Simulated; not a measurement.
**CHBClGa: a changed input and its effect**

System: CHBClGa.
Method of run A: RKS PBE-D4/def2-TZVPP.

The geometry comes from this level: PBE0-D4/def2-TZVP. Text and figures count atoms from 1; the logs count them from 0 in places.

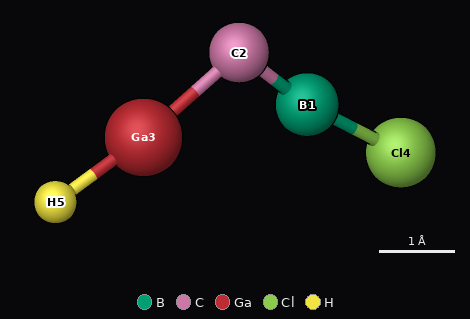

Fig. 1: The structure as given in the input (ball-and-stick view, seen at a tilt; atoms are numbered from 1 in the order of the input). Sticks mark near contacts.

Input file, run A:
```yaml
crystal:
  periodic: [false, false, false]
  atoms:
    - {symbol: B, position_ang: [-1.059624, -0.605914, -0.021761]}
    - {symbol: C, position_ang: [0.119907, -0.839811, 0.644227]}
    - {symbol: Ga, position_ang: [1.234077, 0.458182, 0.200190]}
    - {symbol: Cl, position_ang: [-2.601780, -0.526904, -0.732242]}
    - {symbol: H, position_ang: [2.307430, 1.514447, -0.090404]}
basis:
  gaussian: {orbitals: def2-TZVPP}
hamiltonian: {xc: pbe, dispersion: d4}
```

Launched with:
```bash
dft run in.yaml --threads 2 --pin off --events-out ev --progress --plain --max-ram 4352MiB
```

Hardware: 2 threads of Arm Neoverse V1, 23 GiB of memory available, shared host.

Output (run A):
```
Functional definition: PBE
  parameter kappa = 0.804
  parameter beta = 0.06672455060314922
  exchange = pbe_x(kappa = kappa, mu = beta*pi^2/3)
  correlation = pbe_c(beta = beta)
1070 factors; their error is unknown
mean field evaluation 1: about -66593.4521 eV, gradient 9.5e1 eV
mean field evaluation 2: about -66454.2704 eV, gradient 1.8e2 eV
mean field evaluation 4: about -66608.8440 eV, gradient 4.2e1 eV
mean field evaluation 8: about -66614.2120 eV, gradient 2.7e-1 eV
mean field evaluation 16: about -66614.1897 eV, gradient 5.4e-4 eV
mean field -66614.18966038 eV, -2448.0263172996 hartree, gradient 4.5e-5 eV, S^2 0.000000; 0 other end points of the search recorded, 0 dependent functions left out
reference -66614.18969835 eV, -2448.0263186949 hartree; 30, 30 occupied and 136, 136 virtual orbitals, 1070 factors
Total energy: -66614.32527749 eV, -2448.0313011363 hartree
```

The input of run B differs as follows (lines with − go, lines with + come):
```diff
-    - {symbol: B, position_ang: [-1.059624, -0.605914, -0.021761]}
-    - {symbol: C, position_ang: [0.119907, -0.839811, 0.644227]}
-    - {symbol: Ga, position_ang: [1.234077, 0.458182, 0.200190]}
-    - {symbol: Cl, position_ang: [-2.601780, -0.526904, -0.732242]}
-    - {symbol: H, position_ang: [2.307430, 1.514447, -0.090404]}
+    - {symbol: B, position_ang: [-1.513620, -0.562569, -0.108544]}
+    - {symbol: C, position_ang: [-0.515144, -0.536436, 0.810781]}
+    - {symbol: Ga, position_ang: [1.168806, 0.290792, 0.051440]}
+    - {symbol: Cl, position_ang: [-2.545975, -0.459087, -1.443517]}
+    - {symbol: H, position_ang: [-0.357202, -0.831232, 1.837907]}
```

Predict how the results change.

With the same method and basis, run B lies 28.4 kcal/mol lower.

Output (run B):
```
Functional definition: PBE
  parameter kappa = 0.804
  parameter beta = 0.06672455060314922
  exchange = pbe_x(kappa = kappa, mu = beta*pi^2/3)
  correlation = pbe_c(beta = beta)
1070 factors; their error is unknown
mean field evaluation 1: about -66597.7144 eV, gradient 8.7e1 eV
mean field evaluation 2: about -66466.8820 eV, gradient 1.8e2 eV
mean field evaluation 4: about -66610.4596 eV, gradient 4.0e1 eV
mean field evaluation 8: about -66615.4173 eV, gradient 2.8e-1 eV
mean field evaluation 16: about -66615.3988 eV, gradient 1.2e-3 eV
mean field -66615.39881146 eV, -2448.0707527820 hartree, gradient 7.9e-5 eV, S^2 0.000000; 0 other end points of the search recorded, 0 dependent functions left out
reference -66615.39884701 eV, -2448.0707540883 hartree; 30, 30 occupied and 136, 136 virtual orbitals, 1070 factors
Total energy: -66615.55533755 eV, -2448.0765050097 hartree
```

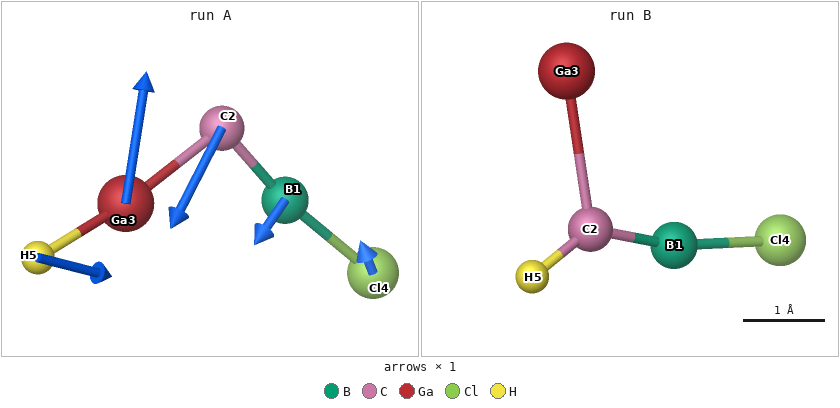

Fig. 2: The two input geometries at one scale (ball-and-stick view, seen at a tilt). The blue arrows on the first give the shifts of the atoms after the best rigid fit, at true length. The largest move after the best rigid fit is that of Ga3, 1.67 Å. By element the largest moves are Ga 1.67 Å, C 1.48 Å, H 1.22 Å, B 0.73 Å, Cl 0.46 Å. Among the contacts that change: C2–H5 3.297 → 1.080 Å, Ga3–H5 1.534 → 2.604 Å, C2–Ga3 1.767 → 2.024 Å, B1–C2 1.375 → 1.357 Å.

The two runs side by side:

| quantity | run A | run B |
| --- | --- | --- |
| outcome | converged | converged |
| total energy (hartree) | −2448.031301 | −2448.076505 |
| basis functions | 166 | 166 |
| wall time (shared host) | 1.9 s | 2 s |
